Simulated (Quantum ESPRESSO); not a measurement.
# puckered GeSe, 1 layer: a series in strain along the first axis, part 4 of 7

Wanted: a table for puckered GeSe, 1 layer against strain along the first axis, and what can be fitted to it.

Quantum ESPRESSO 7.5; plane-wave DFT, PBE, GBRV ultrasoft pseudopotentials.

So far. Step 2 (Variable-cell relaxation of the reference):  The last row is no step: it is a fresh SCF in the final cell with a new plane-wave basis, -0 meV from the row before. Step 3 (Relaxation with pw.x, -4 %): The relaxation lowers the energy by 5 meV an atom.

## (6) Band structure, -4 %

Bands along a path place the edges.

Contents of m0.bands.in:

```
&control
  prefix = 'm0.bands'
  outdir = './out'
  pseudo_dir = './pseudo'
  calculation = 'bands'
/
&system
  ibrav = 0
  nat = 4
  ntyp = 2
  ecutwfc = 40
  ecutrho = 200
  occupations = 'smearing'
  smearing = 'fd'
  degauss = 0.002
  nbnd = 26
/
&electrons
  conv_thr = 1e-07
  mixing_beta = 0.4
  electron_maxstep = 120
  mixing_mode = 'plain'
/
ATOMIC_SPECIES
  Ge  72.6300  ge_pbe_v1.4.uspp.F.UPF
  Se  78.9710  se_pbe_v1.uspp.F.UPF
CELL_PARAMETERS angstrom
  4.11531745056000 0.00000000000000 0.00000000000000
  0.00000000000000 3.97134364500000 0.00000000000000
  0.00000000000000 0.00000000000000 17.59600000000000
ATOMIC_POSITIONS crystal
  Ge  0.033395977500 0.000000000000 0.432327530200
  Se  0.466604022500 0.500000000000 0.424135157700
  Se  0.966604022500 0.000000000000 0.575864842300
  Ge  0.533395977500 0.500000000000 0.567672469800
K_POINTS crystal_b
5
  0.0000000000 0.0000000000 0.0000000000 12
  0.5000000000 0.0000000000 0.0000000000 12
  0.5000000000 0.5000000000 0.0000000000 12
  0.0000000000 0.5000000000 0.0000000000 12
  0.0000000000 0.0000000000 0.0000000000 1
```

Launch:

```
$ cp -r out/m0.scf.save out/m0.bands.save
$ cp out/m0.scf.xml out/m0.bands.xml
$ OMP_NUM_THREADS=1 mpirun -n 4 pw.x -nk 4 -in m0.bands.in > m0.bands.out
```

The log of the run:

```text
[banner, memory and clock lines left out]
Program PWSCF v.7.5 starts

          URL

     Atomic positions and unit cell read from directory:
     ./out/m0.bands.save/

     Message from routine setup:
     using ibrav=0 with symmetry is DISCOURAGED, use correct ibrav instead

     G-vector sticks info

     bravais-lattice index     =            0
     lattice parameter (alat)  =       7.7768  a.u.
     unit-cell volume          =    1940.6685 (a.u.)^3
     number of atoms/cell      =            4
     number of atomic types    =            2
     number of electrons       =        40.00
     number of Kohn-Sham states=           26
     kinetic-energy cutoff     =      40.0000  Ry
     charge density cutoff     =     200.0000  Ry
     Exchange-correlation= SLA  PW   PBE  PBE
                           (   1   4   3   4   0   0   0)

     celldm(1)=   7.776823  celldm(2)=   0.000000  celldm(3)=   0.000000
     celldm(4)=   0.000000  celldm(5)=   0.000000  celldm(6)=   0.000000

     crystal axes: (cart. coord. in units of alat)
               a(1) = (   1.000000   0.000000   0.000000 )
               a(2) = (   0.000000   0.965015   0.000000 )
               a(3) = (   0.000000   0.000000   4.275733 )

     reciprocal axes: (cart. coord. in units 2 pi/alat)
               b(1) = (  1.000000  0.000000  0.000000 )
               b(2) = (  0.000000  1.036253  0.000000 )
               b(3) = (  0.000000  0.000000  0.233878 )

     PseudoPot. # 1 for Ge read from file:
     ./pseudo/ge_pbe_v1.4.uspp.F.UPF
     Pseudo is Ultrasoft + core correction, Zval = 14.0
     Generated by new atomic code, or converted to UPF format
     Using radial grid of  873 points,  6 beta functions with:
                l(1) =   0
                l(2) =   0
                l(3) =   1
                l(4) =   1
                l(5) =   2
                l(6) =   2
     Q(r) pseudized with  8 coefficients,  rinner =    1.400   1.400   1.400
                                                       1.400   1.400

     PseudoPot. # 2 for Se read from file:
     ./pseudo/se_pbe_v1.uspp.F.UPF
     Pseudo is Ultrasoft + core correction, Zval =  6.0
     Generated by new atomic code, or converted to UPF format
     Using radial grid of  877 points,  6 beta functions with:
                l(1) =   0
                l(2) =   0
                l(3) =   1
                l(4) =   1
                l(5) =   2
                l(6) =   2
     Q(r) pseudized with  8 coefficients,  rinner =    1.300   1.300   1.300
                                                       1.300   1.300

     atomic species   valence    mass     pseudopotential
     Ge               14.00    72.63000     Ge( 1.00)
     Se                6.00    78.97100     Se( 1.00)

      4 Sym. Ops. (no inversion) found ( 2 have fractional translation)

   Cartesian axes

     site n.     atom                  positions (alat units)
         1        Ge     tau(   1) = (   0.0333960   0.0000000   1.8485172  )
         2        Se     tau(   2) = (   0.4666040   0.4825076   1.8134888  )
         3        Se     tau(   3) = (   0.9666040   0.0000000   2.4622445  )
         4        Ge     tau(   4) = (   0.5333960   0.4825076   2.4272161  )

     number of k points=    49  Fermi-Dirac smearing, width (Ry)=  0.0020
                       cart. coord. in units 2pi/alat
        k(    1) = (   0.0000000   0.0000000   0.0000000), wk =   0.0408163
        k(    2) = (   0.0416667   0.0000000   0.0000000), wk =   0.0408163
        k(    3) = (   0.0833333   0.0000000   0.0000000), wk =   0.0408163
        k(    4) = (   0.1250000   0.0000000   0.0000000), wk =   0.0408163
        k(    5) = (   0.1666667   0.0000000   0.0000000), wk =   0.0408163
        k(    6) = (   0.2083333   0.0000000   0.0000000), wk =   0.0408163
        k(    7) = (   0.2500000   0.0000000   0.0000000), wk =   0.0408163
        k(    8) = (   0.2916667   0.0000000   0.0000000), wk =   0.0408163
        k(    9) = (   0.3333333   0.0000000   0.0000000), wk =   0.0408163
        k(   10) = (   0.3750000   0.0000000   0.0000000), wk =   0.0408163
        k(   11) = (   0.4166667   0.0000000   0.0000000), wk =   0.0408163
        k(   12) = (   0.4583333   0.0000000   0.0000000), wk =   0.0408163
        k(   13) = (   0.5000000   0.0000000   0.0000000), wk =   0.0408163
        k(   14) = (   0.5000000   0.0431772   0.0000000), wk =   0.0408163
        k(   15) = (   0.5000000   0.0863544   0.0000000), wk =   0.0408163
        k(   16) = (   0.5000000   0.1295316   0.0000000), wk =   0.0408163
        k(   17) = (   0.5000000   0.1727089   0.0000000), wk =   0.0408163
        k(   18) = (   0.5000000   0.2158861   0.0000000), wk =   0.0408163
        k(   19) = (   0.5000000   0.2590633   0.0000000), wk =   0.0408163
        k(   20) = (   0.5000000   0.3022405   0.0000000), wk =   0.0408163
        k(   21) = (   0.5000000   0.3454177   0.0000000), wk =   0.0408163
        k(   22) = (   0.5000000   0.3885949   0.0000000), wk =   0.0408163
        k(   23) = (   0.5000000   0.4317722   0.0000000), wk =   0.0408163
        k(   24) = (   0.5000000   0.4749494   0.0000000), wk =   0.0408163
        k(   25) = (   0.5000000   0.5181266   0.0000000), wk =   0.0408163
        k(   26) = (   0.4583333   0.5181266   0.0000000), wk =   0.0408163
        k(   27) = (   0.4166667   0.5181266   0.0000000), wk =   0.0408163
        k(   28) = (   0.3750000   0.5181266   0.0000000), wk =   0.0408163
        k(   29) = (   0.3333333   0.5181266   0.0000000), wk =   0.0408163
        k(   30) = (   0.2916667   0.5181266   0.0000000), wk =   0.0408163
        k(   31) = (   0.2500000   0.5181266   0.0000000), wk =   0.0408163
        k(   32) = (   0.2083333   0.5181266   0.0000000), wk =   0.0408163
        k(   33) = (   0.1666667   0.5181266   0.0000000), wk =   0.0408163
        k(   34) = (   0.1250000   0.5181266   0.0000000), wk =   0.0408163
        k(   35) = (   0.0833333   0.5181266   0.0000000), wk =   0.0408163
        k(   36) = (   0.0416667   0.5181266   0.0000000), wk =   0.0408163
        k(   37) = (   0.0000000   0.5181266   0.0000000), wk =   0.0408163
        k(   38) = (   0.0000000   0.4749494   0.0000000), wk =   0.0408163
        k(   39) = (   0.0000000   0.4317722   0.0000000), wk =   0.0408163
        k(   40) = (   0.0000000   0.3885949   0.0000000), wk =   0.0408163
        k(   41) = (   0.0000000   0.3454177   0.0000000), wk =   0.0408163
        k(   42) = (   0.0000000   0.3022405   0.0000000), wk =   0.0408163
        k(   43) = (   0.0000000   0.2590633   0.0000000), wk =   0.0408163
        k(   44) = (   0.0000000   0.2158861   0.0000000), wk =   0.0408163
[...]
4.8491   4.8491

          k = 0.5000 0.4749 0.0000 (  8242 PWs)   bands (ev):

   -25.2806 -25.2806 -25.2689 -25.2689 -25.2581 -25.2581 -25.2528 -25.2528
   -25.2439 -25.2439 -13.3781 -13.3781  -8.2418  -8.2418  -5.8932  -5.8932
    -4.4965  -4.4965  -2.6717  -2.6717   2.5215   2.5215   4.1172   4.1172
     5.0707   5.0707

          k = 0.5000 0.5181 0.0000 (  8272 PWs)   bands (ev):

   -25.2807 -25.2807 -25.2689 -25.2689 -25.2581 -25.2581 -25.2528 -25.2528
   -25.2439 -25.2439 -13.3690 -13.3690  -8.2281  -8.2281  -5.9158  -5.9158
    -4.5457  -4.5457  -2.6692  -2.6692   2.5268   2.5268   4.1052   4.1052
     5.1462   5.1462

          k = 0.4583 0.5181 0.0000 (  8240 PWs)   bands (ev):

   -25.2807 -25.2807 -25.2689 -25.2689 -25.2581 -25.2581 -25.2528 -25.2528
   -25.2439 -25.2439 -13.3752 -13.3752  -8.2493  -8.2493  -5.8799  -5.8799
    -4.5091  -4.5091  -2.6703  -2.6703   2.5185   2.5185   4.1196   4.1196
     5.0558   5.0558

          k = 0.4167 0.5181 0.0000 (  8256 PWs)   bands (ev):

   -25.2805 -25.2805 -25.2688 -25.2688 -25.2583 -25.2583 -25.2527 -25.2527
   -25.2439 -25.2439 -13.3932 -13.3932  -8.3088  -8.3088  -5.7748  -5.7748
    -4.4033  -4.4033  -2.6715  -2.6715   2.4929   2.4929   4.1586   4.1586
     4.8013   4.8013

          k = 0.3750 0.5181 0.0000 (  8250 PWs)   bands (ev):

   -25.2802 -25.2802 -25.2688 -25.2688 -25.2587 -25.2587 -25.2527 -25.2527
   -25.2440 -25.2440 -13.4216 -13.4216  -8.3965  -8.3965  -5.6064  -5.6064
    -4.2403  -4.2403  -2.6656  -2.6656   2.4485   2.4485   4.1717   4.1717
     4.4615   4.4615

          k = 0.3333 0.5181 0.0000 (  8256 PWs)   bands (ev):

   -25.2798 -25.2798 -25.2687 -25.2687 -25.2591 -25.2591 -25.2526 -25.2526
   -25.2441 -25.2441 -13.4577 -13.4577  -8.5006  -8.5006  -5.3821  -5.3821
    -4.0402  -4.0402  -2.6393  -2.6393   2.3849   2.3849   3.8385   3.8385
     4.3703   4.3703

          k = 0.2917 0.5181 0.0000 (  8258 PWs)   bands (ev):

   -25.2794 -25.2794 -25.2686 -25.2686 -25.2596 -25.2596 -25.2525 -25.2525
   -25.2441 -25.2441 -13.4989 -13.4989  -8.6104  -8.6104  -5.1091  -5.1091
    -3.8325  -3.8325  -2.5698  -2.5698   2.2997   2.2997   3.3132   3.3132
     4.3205   4.3205

          k = 0.2500 0.5181 0.0000 (  8272 PWs)   bands (ev):

   -25.2790 -25.2790 -25.2686 -25.2686 -25.2601 -25.2601 -25.2524 -25.2524
   -25.2442 -25.2442 -13.5419 -13.5419  -8.7175  -8.7175  -4.7955  -4.7955
    -3.6528  -3.6528  -2.4283  -2.4283   2.1727   2.1727   2.7832   2.7832
     4.0467   4.0467

          k = 0.2083 0.5181 0.0000 (  8304 PWs)   bands (ev):

   -25.2785 -25.2785 -25.2685 -25.2685 -25.2606 -25.2606 -25.2522 -25.2522
   -25.2443 -25.2443 -13.5839 -13.5839  -8.8158  -8.8158  -4.4526  -4.4526
    -3.5229  -3.5229  -2.1990  -2.1990   1.8975   1.8975   2.3988   2.3988
     3.5911   3.5911

          k = 0.1667 0.5181 0.0000 (  8290 PWs)   bands (ev):

   -25.2781 -25.2781 -25.2684 -25.2684 -25.2611 -25.2611 -25.2521 -25.2521
   -25.2444 -25.2444 -13.6221 -13.6221  -8.9009  -8.9009  -4.1025  -4.1025
    -3.4268  -3.4268  -1.9018  -1.9018   1.4382   1.4382   2.2323   2.2323
     3.0625   3.0625

          k = 0.1250 0.5181 0.0000 (  8266 PWs)   bands (ev):

   -25.2777 -25.2777 -25.2684 -25.2684 -25.2616 -25.2616 -25.2520 -25.2520
   -25.2445 -25.2445 -13.6542 -13.6542  -8.9697  -8.9697  -3.8030  -3.8030
    -3.3011  -3.3011  -1.5893  -1.5893   0.9879   0.9879   2.1310   2.1310
     2.5251   2.5251

          k = 0.0833 0.5181 0.0000 (  8246 PWs)   bands (ev):

   -25.2774 -25.2774 -25.2683 -25.2683 -25.2619 -25.2619 -25.2519 -25.2519
   -25.2445 -25.2445 -13.6785 -13.6785  -9.0202  -9.0202  -3.6439  -3.6439
    -3.0658  -3.0658  -1.3472  -1.3472   0.6868   0.6868   1.8841   1.8841
     2.1714   2.1714

          k = 0.0417 0.5181 0.0000 (  8250 PWs)   bands (ev):

   -25.2772 -25.2772 -25.2683 -25.2683 -25.2621 -25.2621 -25.2519 -25.2519
   -25.2445 -25.2445 -13.6935 -13.6935  -9.0510  -9.0510  -3.5919  -3.5919
    -2.8012  -2.8012  -1.2635  -1.2635   0.6589   0.6589   1.4121   1.4121
     2.1070   2.1070

          k = 0.0000 0.5181 0.0000 (  8244 PWs)   bands (ev):

   -25.2772 -25.2772 -25.2683 -25.2683 -25.2622 -25.2622 -25.2518 -25.2518
   -25.2446 -25.2446 -13.6987 -13.6987  -9.0613  -9.0613  -3.5802  -3.5802
    -2.6805  -2.6805  -1.2732  -1.2732   0.8150   0.8150   1.0921   1.0921
     2.0929   2.0929

          k = 0.0000 0.4749 0.0000 (  8254 PWs)   bands (ev):

   -25.2772 -25.2770 -25.2688 -25.2679 -25.2627 -25.2617 -25.2522 -25.2515
   -25.2450 -25.2441 -13.8299 -13.5860  -9.1540  -8.9136  -3.7616  -3.4179
    -2.8479  -2.5405  -1.5132  -1.0416   0.5749   0.9886   1.0988   1.2862
     1.8765   2.3505

          k = 0.0000 0.4318 0.0000 (  8269 PWs)   bands (ev):

   -25.2771 -25.2768 -25.2694 -25.2677 -25.2633 -25.2612 -25.2524 -25.2511
   -25.2456 -25.2438 -13.9724 -13.4979  -9.1860  -8.7189  -3.9447  -3.3089
    -3.0151  -2.4448  -1.7162  -0.8926   0.4635   0.9838   1.3043   1.5741
     1.7768   2.6307

          k = 0.0000 0.3886 0.0000 (  8281 PWs)   bands (ev):

   -25.2769 -25.2766 -25.2701 -25.2677 -25.2638 -25.2607 -25.2526 -25.2506
   -25.2461 -25.2435 -14.1192 -13.4378  -9.1557  -8.4867  -4.1188  -3.3337
    -3.1175  -2.4012  -1.8478  -0.9042   0.5552   1.0843   1.2854   1.8740
     1.9934   2.9233

          k = 0.0000 0.3454 0.0000 (  8293 PWs)   bands (ev):

   -25.2767 -25.2764 -25.2707 -25.2678 -25.2643 -25.2602 -25.2528 -25.2501
   -25.2467 -25.2433 -14.2640 -13.4055  -9.0664  -8.2273  -4.2757  -3.4811
    -3.1767  -2.4063  -1.8899  -1.0541   0.8214   1.1724   1.2856   2.1718
     2.3849   3.2195

          k = 0.0000 0.3022 0.0000 (  8281 PWs)   bands (ev):

   -25.2763 -25.2763 -25.2713 -25.2680 -25.2648 -25.2598 -25.2529 -25.2496
   -25.2473 -25.2432 -14.4014 -13.3975  -8.9265  -7.9519  -4.4089  -3.6447
    -3.2799  -2.4475  -1.8596  -1.2678   1.0686   1.1797   1.5723   2.4805
     2.8032   3.5089

          k = 0.0000 0.2591 0.0000 (  8287 PWs)   bands (ev):

   -25.2764 -25.2759 -25.2716 -25.2683 -25.2652 -25.2594 -25.2530 -25.2491
   -25.2479 -25.2431 -14.5272 -13.4079  -8.7486  -7.6733  -4.5122  -3.7955
    -3.4176  -2.5095  -1.7953  -1.5027   0.9937   1.5784   1.9222   2.7515
     3.2253   3.7420

          k = 0.0000 0.2159 0.0000 (  8307 PWs)   bands (ev):

   -25.2768 -25.2755 -25.2716 -25.2687 -25.2656 -25.2591 -25.2530 -25.2487
   -25.2484 -25.2430 -14.6383 -13.4297  -8.5486  -7.4057  -4.5803  -3.9250
    -3.5667  -2.5780  -1.7407  -1.7278   0.9495   1.9887   2.3083   2.9096
     3.6003   3.6326

          k = 0.0000 0.1727 0.0000 (  8297 PWs)   bands (ev):

   -25.2772 -25.2752 -25.2715 -25.2691 -25.2660 -25.2589 -25.2529 -25.2489
   -25.2482 -25.2430 -14.7321 -13.4565  -8.3442  -7.1649  -4.6096  -4.0285
    -3.7121  -2.6413  -1.9728  -1.6726   0.9312   2.3843   2.7003   2.8808
     3.4579   4.0008

          k = 0.0000 0.1295 0.0000 (  8299 PWs)   bands (ev):

   -25.2777 -25.2748 -25.2713 -25.2694 -25.2663 -25.2586 -25.2529 -25.2493
   -25.2479 -25.2430 -14.8068 -13.4829  -8.1549  -6.9659  -4.6014  -4.1028
    -3.8448  -2.6901  -2.1909  -1.6344   0.9303   2.7073   2.7272   3.0684
     3.3474   4.1427

          k = 0.0000 0.0864 0.0000 (  8293 PWs)   bands (ev):

   -25.2781 -25.2746 -25.2711 -25.2697 -25.2665 -25.2585 -25.2528 -25.2496
   -25.2476 -25.2430 -14.8610 -13.5046  -8.0005  -6.8200  -4.5667  -4.1456
    -3.9578  -2.7155  -2.3845  -1.6115   0.9376   2.5092   2.9694   3.2643
     3.3936   4.0716

          k = 0.0000 0.0432 0.0000 (  8289 PWs)   bands (ev):

   -25.2784 -25.2744 -25.2710 -25.2699 -25.2667 -25.2584 -25.2528 -25.2498
   -25.2474 -25.2430 -14.8938 -13.5187  -7.8989  -6.7324  -4.5278  -4.1573
    -4.0432  -2.7081  -2.5394  -1.6002   0.9453   2.3671   3.0911   3.2251
     3.6241   4.0280

          k = 0.0000 0.0000 0.0000 (  8291 PWs)   bands (ev):

   -25.2785 -25.2744 -25.2710 -25.2700 -25.2667 -25.2584 -25.2528 -25.2499
   -25.2474 -25.2431 -14.9049 -13.5236  -7.8634  -6.7034  -4.5108  -4.1520
    -4.0816  -2.6743  -2.6257  -1.5968   0.9485   2.3164   3.1208   3.2163
     3.7121   4.0134

     XML data file, pseudopotentials, collected wavefunctions

                                        0.00s GPU  (     650 calls)
```

Run time: 40 s. Hardware: 4 MPI ranks of Arm Neoverse V2, shared host; peak memory 0.41 GiB; 2.7 min of CPU time.

This step gave:

* valence top, on the run's zero: -0.5767 eV
* conduction bottom, on the run's zero: 0.4427 eV
* gap by band count: 1.019 eV

Band numbers count within the set of bands kept for display. The electronic bands at the labelled points (eV, zero at the highest filled level of the SCF mesh; v1 is the highest filled band, c1 the lowest empty one):

```tsv
point	v4	v3	v2	v1	c1	c2	c3	c4
Γ	-3.49	-2.08	-2.04	-1.01	1.54	2.91	3.71	3.81
X	-2.02	-2.02	-0.47	-0.47	1.48	1.48	1.88	1.88
S	-3.96	-3.96	-2.08	-2.08	3.12	3.12	4.69	4.69
Y	-2.09	-2.09	-0.68	-0.68	1.40	1.40	1.68	1.68
Γ	-3.49	-2.08	-2.04	-1.01	1.54	2.91	3.71	3.81
```

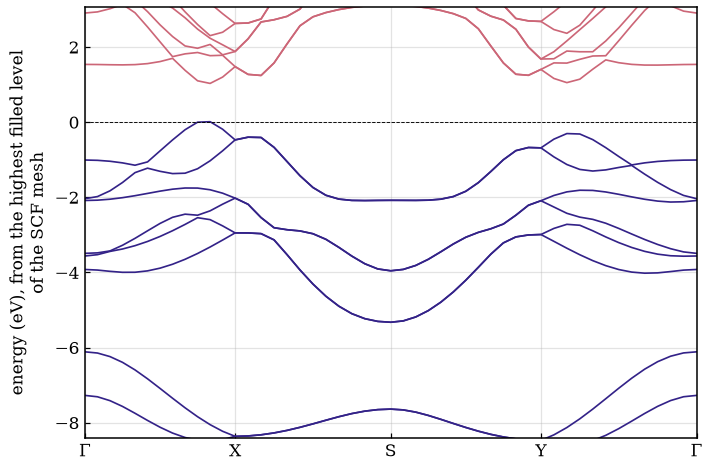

Electronic bands along the path; lines of filled and empty bands in two colours.

Along this path the valence top lies near X and the conduction bottom near X.

[end of part 4 of 7]

[Logs are printed without paths, hosts, clocks, repeated set-up lines and the standing remarks that a program may print on its own settings, such as how far it seeks lower states.]

[Hosts, paths, dates, database ids (printed as entryN), source tags and the programs' standing remarks are cut or masked in the printed files.]

[Maps of the electrostatic potential energy from the unnamed code leave out the sawtooth potential of an applied field or a dipole correction, so their vacuum need not be flat; planar profiles and work functions include it.]
